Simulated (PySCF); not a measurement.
Input

```
{"job": {"kind": "inter", "xc": "wB97M-D3(BJ)", "basis": "def2-TZVPD", "pairs": false}, "charge": 1, "multiplicity": 1, "parts": [{"atoms": "0-3", "charge": 1, "multiplicity": 1}, {"atoms": "4-5", "charge": 0, "multiplicity": 1}, {"atoms": "6-7", "charge": 0, "multiplicity": 1}, {"atoms": "8-9", "charge": 0, "multiplicity": 1}]}
O      0.152370    -0.206998     0.480419
H      1.034618    -0.618797     0.687862
H      0.220986     0.442361    -0.268858
H     -0.255148     0.210471     1.287525
F      2.487158    -1.112800     1.061863
H      2.931759    -1.928040     1.063295
F      0.454032     1.588538    -1.335665
H      0.187144     1.792055    -2.201268
F     -0.781466     0.967804     2.564597
H     -1.529562     0.888000     3.109077
```

Run with:

```sh
OMP_NUM_THREADS=1 python cluster_run.py task.json out
```

Geometry: PBE0-D3(BJ)/def2-SVPD.

Method: wB97M-D3(BJ)/def2-TZVPD, SCF density, gas phase in PySCF.

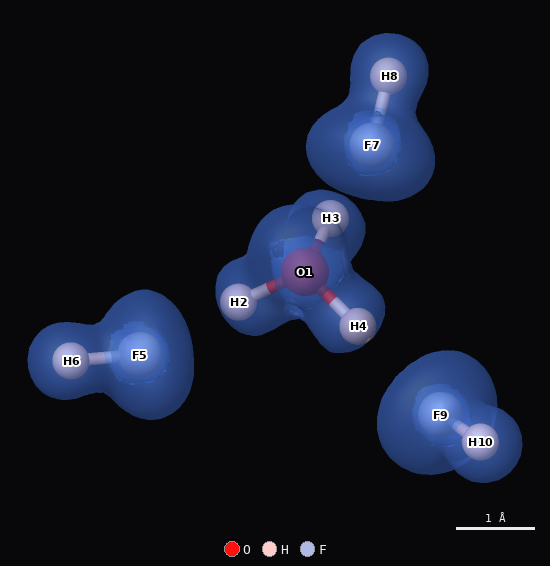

H₃O···HF···HF···HF (charge +1). Isosurface of the ELF at 0.75 (blue), seen at a tilt. Only the valence region is drawn (cores and ρ < 0.01 e/Å³ removed).

Question: Identify the bonds, lone pairs and shells in this picture.

Answer: At this value the surface marks out three joined regions spread over several atoms (F, H), in which their bonds and any lone pairs are merged and one joined region spread over several atoms (H, O), in which their bonds and any lone pairs are merged.

Values along some short contacts:
F9···H4 (1.58 Å): the ELF dips to about 0.15 between them: by its geometry a hydrogen bond between the two molecules, with no shared pair. F–H (0.93 Å): the ELF climbs to about 1 towards the hydrogen, as it does in any bond to H: an ordinary covalent bond to hydrogen.

Run time: the PySCF run behind this (10 atoms in its input) needed 58 s (wall time) on one thread of Arm Neoverse V2, with a peak memory of 0.65 GiB. The host was shared with other jobs.
